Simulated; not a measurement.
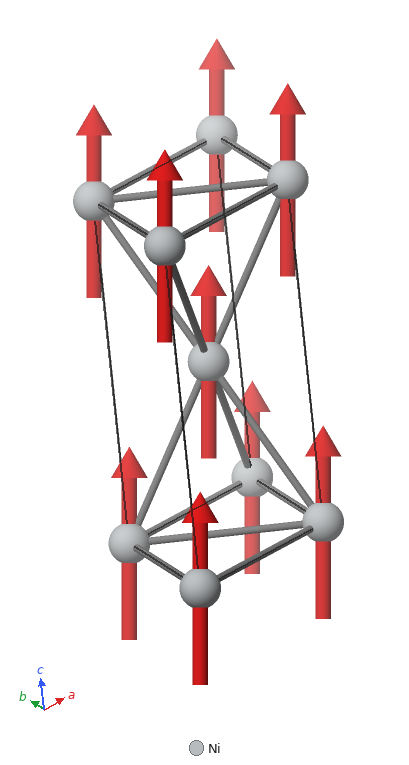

Ball-and-stick drawing of the structure, looking slightly off an axis. The cell (the run's own, in a reduced setting) is outlined; an atom on or near a face, edge or corner is repeated at each equivalent position. Arrows are the site magnetic moments above 0.25 μB; longer means larger, and red and blue are up and down (without spin-orbit coupling the axis itself is arbitrary).

This is the state reached for Ni. Calculation details: DFT r2SCAN, scalar-relativistic, plane waves, PAW; a cutoff energy of 600 eV, k-points about 0.16 Å⁻¹ apart, Gaussian smearing of 0.05 eV, collinear spins.

> How are the moments ordered?

Ferromagnetic (within this cell). Site moments: 2 Ni +0.8 μB. The net spin moment of the whole cell is 1.5 μB.

The structure comes from the standard structure of this element. Earlier steps of the study may have refined or changed the cell and positions. It went into a calculation with the program.
